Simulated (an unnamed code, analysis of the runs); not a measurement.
# From contact to tunnelling in a linear Pt chain, part 4 of 4

Wanted: the passage from contact to tunnelling in a linear Pt chain.

unnamed code; DFT PBE, plane waves, PAW; relaxation of a chain's period (the session's first sound run).

So far, conductance of the junction (G₀): step 4 (the open system, stretch of the bond -0.2 Å, k-mesh 1×1×5) 3.93; step 7 (stretch of the bond 0.7 Å) 2.48; step 8 (stretch of the bond 1.2 Å) 1.08; step 9 (stretch of the bond 1.8 Å, k-mesh 1×1×4) 0.356; step 11 (stretch of the bond 2.5 Å, k-mesh 1×1×4) 0.0813.

### 12. The open system, stretch of the bond 3.3 Å, k-mesh 1×1×4

Level of this step: DFT PBE, plane waves, PAW; transmission of a junction in a chain (unnamed code).

The bond is now opened by 3.3 Å, the other bonds kept.

The cell differs from the one that the last finished run ended in (c 30.718 → 31.518 Å).

Contents of input.yaml:

```yaml
crystal:
  lattice:
    - [7.5, 0.0, 0.0]
    - [0.0, 7.5, 0.0]
    - [0.0, 0.0, 31.5181942054]
  atoms:
    - { symbol: Pt, position: [0.5, 0.5, 0.0] }
    - { symbol: Pt, position: [0.5, 0.5, 0.074608214] }
    - { symbol: Pt, position: [0.5, 0.5, 0.149216428] }
    - { symbol: Pt, position: [0.5, 0.5, 0.223824643] }
    - { symbol: Pt, position: [0.5, 0.5, 0.298432857] }
    - { symbol: Pt, position: [0.5, 0.5, 0.373041071] }
    - { symbol: Pt, position: [0.5, 0.5, 0.552350715] }
    - { symbol: Pt, position: [0.5, 0.5, 0.626958929] }
    - { symbol: Pt, position: [0.5, 0.5, 0.701567143] }
    - { symbol: Pt, position: [0.5, 0.5, 0.776175357] }
    - { symbol: Pt, position: [0.5, 0.5, 0.850783572] }
    - { symbol: Pt, position: [0.5, 0.5, 0.925391786] }
kpoints:
  mp_grid: { grid: [1, 1, 4] }
scf:
  occupations: { method: fermi_dirac, width: 0.05 }
hamiltonian:
  xc: pbe
output:
  transmission:
    e_range: [-2, 2]
    de: 0.035
    kmesh: [1, 1]
    reduced_basis: true
    leads: [[11, 0]]
  dos: { projected: true, e_range: [-4, 3] }
  write_potential: true
  write_density: true
  volumetric_format: npy
```

Command:

```sh
> dft run input.yaml --threads 4 --pin off --max-ram 8192MiB --backend cpu --events-out ev --progress --plain --runs-dir out
```

Numbers of over 12 decimals in the logs are rounded to 6 here.

Output:

```text
[...]
Crystal: 12 atoms, lattice volume = 1772.898 Å³
Basis set: ecut = 420 eV, 34633 PW (Γ)
Bands: 130, of which v1, the nominal top of the filled ones, is band 108 counted from 1 (107 counted from 0)
Symmetry: 16 space group operations
[...]
k-points: 3 of 4
[...]
points     : 1, standing for a mesh of 1 x 1
[...]
filled         : 38.8 meV under the level at which it is neutral
    channels       : 4.000000e0 a spin
[...]
junction   : crystal 0 to crystal 0, -0.48 to 28.69 Å
    transmission   : 1.322187e-2 a spin
[...]
conductance    : 1.8371e12 S/m² at 300 K (1.8388e12 on every other energy)
[...]
resistance     : 5.4252e-1 Ω µm² beyond half of each lead's own
[key lines of the parts left out:]
SCF converged after 16 iterations
Free energy (F): -150243.084473 eV
Fermi energy:    -3.033889 eV
```

Wall time 41 s (4 threads of Intel Xeon Platinum 8488C (Sapphire Rapids), shared host); peak memory 3.2 GiB; 2.5 min of CPU time.

The transmission, one spin by energy, zero at the Fermi level:

| energy (eV) | transmission, one spin |
| --- | --- |
| -2.000 | 4.2e-4 |
| -1.790 | 6.1e-4 |
| -1.615 | 9.4e-4 |
| -1.405 | 0.00162 |
| -1.195 | 0.00251 |
| -0.985 | 0.00294 |
| -0.810 | 0.00336 |
| -0.600 | 0.00486 |
| -0.390 | 0.00783 |
| -0.215 | 0.0106 |
| -0.005 | 0.0132 |
| 0.205 | 0.0164 |
| 0.415 | 0.0161 |
| 0.590 | 0.0167 |
| 0.800 | 0.0181 |
| 1.010 | 0.0204 |
| 1.185 | 0.0231 |
| 1.395 | 0.0275 |
| 1.605 | 0.0333 |
| 1.815 | 0.0409 |

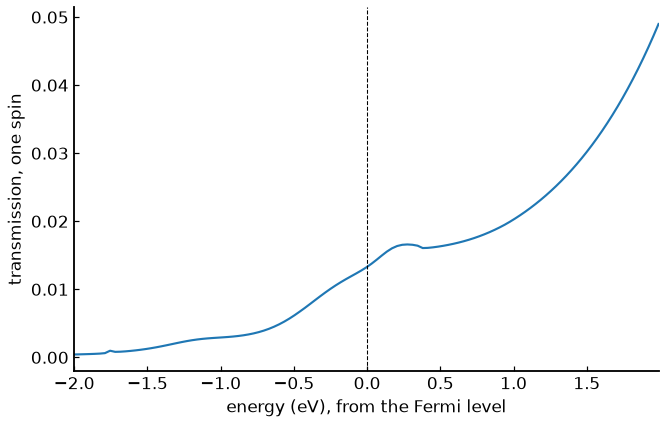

Transmission, one spin, plotted against energy.

The conductance is 0.0133 G₀, with 4 channels a spin open in the lead. The conductance is 0.16 times that of the last run that gave one. The lead's Hamiltonian steps by 22.5 meV, which the program lets pass, though it counts in the error estimate.

### 13. Transmission, stretch of the bond 4.2 Å, k-mesh 1×1×4

The bond is now opened by 4.2 Å, the other bonds kept.

The cell differs from the one that the last finished run ended in (c 31.518 → 32.418 Å).

input.yaml, the sections that differ from step 12:

```yaml
crystal:
  lattice:
    - [7.5, 0.0, 0.0]
    - [0.0, 7.5, 0.0]
    - [0.0, 0.0, 32.4181942054]
  atoms:
    - { symbol: Pt, position: [0.5, 0.5, 0.0] }
    - { symbol: Pt, position: [0.5, 0.5, 0.072536927] }
    - { symbol: Pt, position: [0.5, 0.5, 0.145073854] }
    - { symbol: Pt, position: [0.5, 0.5, 0.217610781] }
    - { symbol: Pt, position: [0.5, 0.5, 0.290147708] }
    - { symbol: Pt, position: [0.5, 0.5, 0.362684635] }
    - { symbol: Pt, position: [0.5, 0.5, 0.564778439] }
    - { symbol: Pt, position: [0.5, 0.5, 0.637315365] }
    - { symbol: Pt, position: [0.5, 0.5, 0.709852292] }
    - { symbol: Pt, position: [0.5, 0.5, 0.782389219] }
    - { symbol: Pt, position: [0.5, 0.5, 0.854926146] }
    - { symbol: Pt, position: [0.5, 0.5, 0.927463073] }
# kpoints, scf, hamiltonian, output: as in step 12
```

Output:

```text
[...]
Crystal: 12 atoms, lattice volume = 1823.523 Å³
Basis set: ecut = 420 eV, 35637 PW (Γ)
Bands: 130, of which v1, the nominal top of the filled ones, is band 108 counted from 1 (107 counted from 0)
Symmetry: 16 space group operations
[...]
k-points: 3 of 4
[...]
basis      : 497 plane waves across, 40 finite elements along
  points     : 1, standing for a mesh of 1 x 1
[...]
filled         : 38.9 meV under the level at which it is neutral
    channels       : 4.000000e0 a spin
[...]
junction   : crystal 0 to crystal 0, -0.48 to 29.59 Å
    transmission   : 1.604032e-3 a spin
[...]
conductance    : 2.2345e11 S/m² at 300 K (2.2371e11 on every other energy)
[...]
resistance     : 4.4734e0 Ω µm² beyond half of each lead's own
[key lines of the parts left out:]
SCF converged after 16 iterations
Free energy (F): -150243.084261 eV
Fermi energy:    -3.094357 eV
```

Elapsed: 45 s, on 4 threads; peak memory 3.3 GiB.

The conductance is 0.00162 G₀, with 4 channels a spin open in the lead. The conductance is 0.12 times that of the last run that gave one. The lead's Hamiltonian steps by 22.8 meV, which the program lets pass, though it counts in the error estimate. The largest term of the program's error estimate is 6 %.

### 14. The series together

Times are for 4 threads of Intel Xeon Platinum 8488C (Sapphire Rapids), shared host. The runs compared:

| no. | stretch of the bond (Å) | conductance at 300 K (G₀) | time | memory (GiB) |
| --- | --- | --- | --- | --- |
| 1 | -0.2 | 3.926 | 45 s | 2.9 |
| 2 | 0.3 | 3.724 | 32 s | 2.9 |
| 3 | 0.7 | 2.478 | 31 s | 3.0 |
| 4 | 1.2 | 1.082 | 33 s | 3.0 |
| 5 | 1.8 | 0.3559 | 35 s | 3.1 |
| 6 | 2.5 | 0.08130 | 40 s | 3.1 |
| 7 | 3.3 | 0.01334 | 41 s | 3.2 |
| 8 | 4.2 | 0.001622 | 45 s | 3.3 |

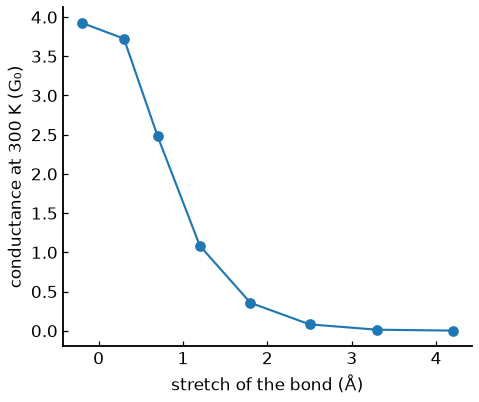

The series as plots.

The runs together. The transmission by energy, zero at the Fermi level:

| energy (eV) | -0.2 | 0.3 | 1.2 | 1.8 | 3.3 | 4.2 |
| --- | --- | --- | --- | --- | --- | --- |
| -2.0000 | 2.66 | 2.21 | 0.213 | 0.0369 | 4.2e-4 | 2.9e-5 |
| -1.7550 | 2.94 | 2.40 | 0.315 | 0.0625 | 9.7e-4 | 7.8e-5 |
| -1.5100 | 4.37 | 2.65 | 0.366 | 0.0771 | 0.00122 | 1.0e-4 |
| -1.2650 | 5.61 | 3.10 | 0.463 | 0.113 | 0.00224 | 2.0e-4 |
| -1.0550 | 5.75 | 3.52 | 0.505 | 0.128 | 0.00284 | 2.7e-4 |
| -0.9850 | 5.74 | 3.71 | 0.517 | 0.130 | 0.00294 | 2.8e-4 |
| -0.7400 | 5.27 | 4.45 | 0.591 | 0.151 | 0.00370 | 3.8e-4 |
| -0.6000 | 4.61 | 5.37 | 0.668 | 0.182 | 0.00486 | 5.1e-4 |
| -0.4950 | 4.60 | 3.97 | 0.750 | 0.216 | 0.00619 | 6.7e-4 |
| -0.2500 | 3.90 | 3.60 | 0.924 | 0.301 | 0.0101 | 0.00115 |
| -0.0050 | 3.93 | 3.73 | 1.08 | 0.355 | 0.0132 | 0.00160 |
| 0.1000 | 3.93 | 3.74 | 1.11 | 0.374 | 0.0150 | 0.00187 |
| 0.2400 | 3.90 | 3.58 | 1.05 | 0.385 | 0.0165 | 0.00212 |
| 0.4850 | 2.92 | 2.74 | 0.929 | 0.360 | 0.0163 | 0.00214 |
| 0.7650 | 2.73 | 2.28 | 0.761 | 0.338 | 0.0178 | 0.00250 |
| 1.0100 | 1.000 | 0.995 | 0.705 | 0.343 | 0.0204 | 0.00304 |
| 1.2550 | 1.000 | 0.995 | 0.721 | 0.366 | 0.0244 | 0.00387 |
| 1.5000 | 1.000 | 0.996 | 0.743 | 0.397 | 0.0302 | 0.00509 |
| 1.7450 | 1.000 | 0.996 | 0.769 | 0.435 | 0.0381 | 0.00689 |

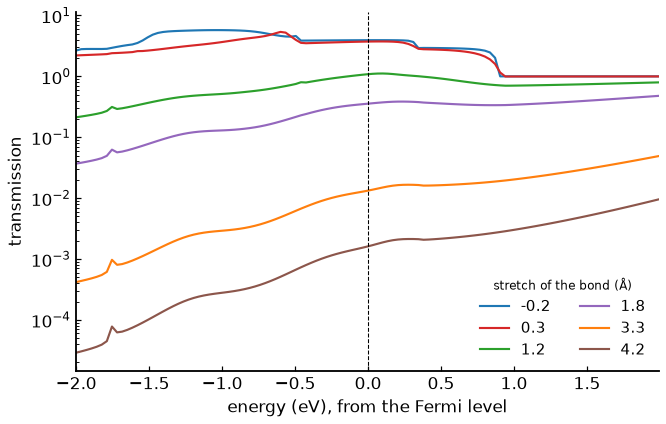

Transmission, plotted against energy.

### 15. The trend

This step: exponential fit of the tunnelling conductance (analysis of the runs above).

A straight line through the logarithm tests for exponential decay.

Conductance of the junction against stretch of one bond:

| stretch of one bond (Å) | conductance of the junction (G₀) |
| --- | --- |
| 1.800 | 0.356 |
| 2.500 | 0.0813 |
| 3.300 | 0.0133 |
| 4.200 | 0.00162 |

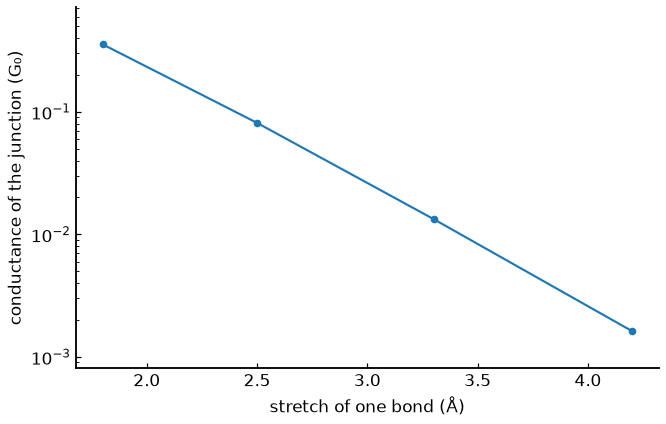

Conductance of the junction, plotted against stretch of one bond.

Least-squares line through the logarithm of the conductance of the junction (ln values against stretch of one bond). The fit:

| slope | intercept | r.m.s. residual | points |
| --- | --- | --- | --- |
| -2.25 | 3.068 | 0.04525 | 4 |

By hand, from the two widest gaps: β = ln(0.0133 / 0.00162) / 0.9 Å = 2.34 per Å. With G ∝ exp(−2κd), κ = 1.170 Å⁻¹, and a flat barrier of ħ²κ²/2m = 3.81 eV·Å² × κ² = 5.22 eV would give it.

### 16. A varied input: output.transmission.reduced_basis = false

This step: DFT PBE, plane waves, PAW; transmission of a junction in a chain; changed: output.transmission.reduced_basis = false (unnamed code).

The atoms of the transmission run (1.2 Å) are kept and the input is varied, to see whether the result depends on it.

Contents of input.yaml:

```yaml
crystal:
  lattice:
    - [7.5, 0.0, 0.0]
    - [0.0, 7.5, 0.0]
    - [0.0, 0.0, 29.4181942054]
  atoms:
    - { symbol: Pt, position: [0.5, 0.5, 0.0] }
    - { symbol: Pt, position: [0.5, 0.5, 0.079934076] }
    - { symbol: Pt, position: [0.5, 0.5, 0.159868153] }
    - { symbol: Pt, position: [0.5, 0.5, 0.239802229] }
    - { symbol: Pt, position: [0.5, 0.5, 0.319736306] }
    - { symbol: Pt, position: [0.5, 0.5, 0.399670382] }
    - { symbol: Pt, position: [0.5, 0.5, 0.520395541] }
    - { symbol: Pt, position: [0.5, 0.5, 0.600329618] }
    - { symbol: Pt, position: [0.5, 0.5, 0.680263694] }
    - { symbol: Pt, position: [0.5, 0.5, 0.760197771] }
    - { symbol: Pt, position: [0.5, 0.5, 0.840131847] }
    - { symbol: Pt, position: [0.5, 0.5, 0.920065924] }
kpoints:
  mp_grid: { grid: [1, 1, 5] }
scf:
  occupations: { method: fermi_dirac, width: 0.05 }
hamiltonian:
  xc: pbe
output:
  transmission:
    e_range: [-2, 2]
    de: 0.035
    kmesh: [1, 1]
    reduced_basis: false
    leads: [[11, 0]]
  dos: { projected: true, e_range: [-4, 3] }
  write_potential: true
  write_density: true
  volumetric_format: npy
```

Output:

```text
[...]
Crystal: 12 atoms, lattice volume = 1654.773 Å³
Basis set: ecut = 420 eV, 32451 PW (Γ)
Bands: 130, of which v1, the nominal top of the filled ones, is band 108 counted from 1 (107 counted from 0)
Symmetry: 16 space group operations
[...]
k-points: 3 of 5
[...]
SCF iter   1: F=—  HF=-150243.613041 eV  |F-HF|=—  |Δ(HF+E_count)|=         —  Δρ=1.13e-2  dr2=1.81e1  ethr=1.77e-3  ⟨swp⟩=6.3  Hψ=1431  notcnv=0  defer=7
[...]
SCF iter  13: F=-150243.395778 eV  HF=-150243.395778 eV  |F-HF|=1.21e-8  |Δ(HF+E_count)|=   1.67e-7  Δρ=1.27e-6  dr2=5.25e-8  ethr=4.63e-11  ⟨swp⟩=11.0  Hψ=1237  notcnv=0
SCF 1 converged in 13 iterations: F = -150243.395778 eV  dr2 = 5.25e-8
[...]
transmission: 8 of 51 steps passed
transmission: 12 of 51 steps passed
[...]
transmission: 51 of 51 steps passed
[...]
SCF converged after 13 iterations
Free energy (F): -150243.395778 eV
[...]
Internal energy: -150243.182494 eV  (E = F + TS)
E sigma→0 (E₀):  -150243.289136 eV
Entropy (-TS):   -0.213285 eV (-17.774 meV/atom)
Fermi energy:    -2.909649 eV
[...]
--- Band table (eV) ---
  k-point 0: bands = [... 104 lower, -3.3089, -3.2610, -2.9342, -2.8695, -2.8695, -2.7797, -2.6130, -2.5388, ... 18 higher]
  k-point 1: bands = [... 104 lower, -3.3095, -3.2153, -2.9533, -2.9144, -2.9144, -2.7677, -2.6168, -2.5379, ... 18 higher]
  k-point 2: bands = [... 104 lower, -3.2924, -3.0968, -2.9866, -2.9841, -2.9841, -2.7763, -2.7481, -2.6183, ... 18 higher]
--- Transmission ---
  basis      : 497 plane waves across, 51 finite elements along
  points     : 1, standing for a mesh of 1 x 1
[...]
filled         : 36.7 meV under the level at which it is neutral
    channels       : 4.000000e0 a spin
[...]
junction   : crystal 0 to crystal 0, -0.48 to 26.59 Å
    transmission   : 1.082905e0 a spin
    conductance    : 1.4906e14 S/m² at 300 K (1.4909e14 on every other energy)
[...]
resistance     : 4.8936e-3 Ω µm² beyond half of each lead's own
```

Wall time 3.4 min (4 threads); peak memory 3.3 GiB; 13 min of CPU time.

This step gave:

```yaml
energy_at_zero_smearing: -150243.2891 eV
transmission_at_the_energy_nearest_the_fermi_level_one_spin: 1.083
step_of_the_lead_s_hamiltonian: 6.7 meV
conductance_of_the_junction: 1.082 G₀
```

The transmission, one spin by energy, zero at the Fermi level:

| energy (eV) | transmission, one spin |
| --- | --- |
| -2.0000 | 0.213 |
| -1.7550 | 0.315 |
| -1.5100 | 0.366 |
| -1.2650 | 0.463 |
| -0.9850 | 0.517 |
| -0.7400 | 0.591 |
| -0.4950 | 0.750 |
| -0.2500 | 0.924 |
| -0.0050 | 1.08 |
| 0.1000 | 1.11 |
| 0.2400 | 1.05 |
| 0.4850 | 0.929 |
| 0.7650 | 0.761 |
| 1.0100 | 0.705 |
| 1.2550 | 0.721 |
| 1.5000 | 0.743 |
| 1.7450 | 0.769 |

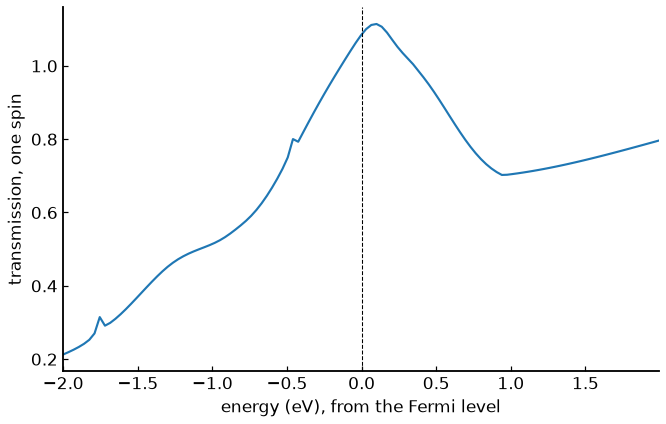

Transmission, one spin against energy.

It took 3.4 min against 33 s for the run it varies, and the conductance is 1.08 G₀ against 1.08 G₀.

The transmission at the energy nearest the Fermi level, one spin, channels at the energy nearest the Fermi level, one spin, step of the lead's Hamiltonian and conductance of the lead as this run defines it stay within 0.2 % plus 0.001 of the run it varies.

### 17. Summary of results

| Quantity | Value |
| --- | --- |
| conductance, bond stretched by -0.2 Å | 3.93 G₀ |
| conductance, bond stretched by 0.3 Å | 3.72 G₀ |
| conductance, bond stretched by 0.7 Å | 2.48 G₀ |
| conductance, bond stretched by 1.2 Å | 1.08 G₀ |
| conductance, bond stretched by 1.8 Å | 0.356 G₀ |
| conductance, bond stretched by 2.5 Å | 0.0813 G₀ |
| conductance, bond stretched by 3.3 Å | 0.0133 G₀ |
| conductance, bond stretched by 4.2 Å | 0.00162 G₀ |
| mean slope of −ln G over the 4 widest gaps | 2.25 per Å, one decade in 1.02 Å |

The conductance falls from 3.93 G₀ to 0.00162 G₀ as the bond goes from -0.2 to 4.2 Å of stretch. The fit over the 4 widest gaps begins near contact or bends, so its slope of 2.25 per Å is a mean and no vacuum decay constant. The other bonds were kept at the relaxed length, so the jump to contact of a real chain is absent. Transport is coherent and elastic here: the atoms are frozen, so scattering by vibrations plays no part. Spin-orbit coupling is left out, which matters for the bands of heavy atoms. A junction with open d shells ran without spin, and none was tried there; atoms at the junction may want a moment. The lead's cell of one atom keeps the chain straight and evenly spaced; a zigzag or dimerised form may lie lower.

[Logs are printed without paths, hosts, clocks, repeated set-up lines and the standing remarks that a program may print on its own settings, such as how far it seeks lower states.]

[Hosts, paths, dates, database ids (printed as entryN), source tags and the programs' standing remarks are cut or masked in the printed files.]
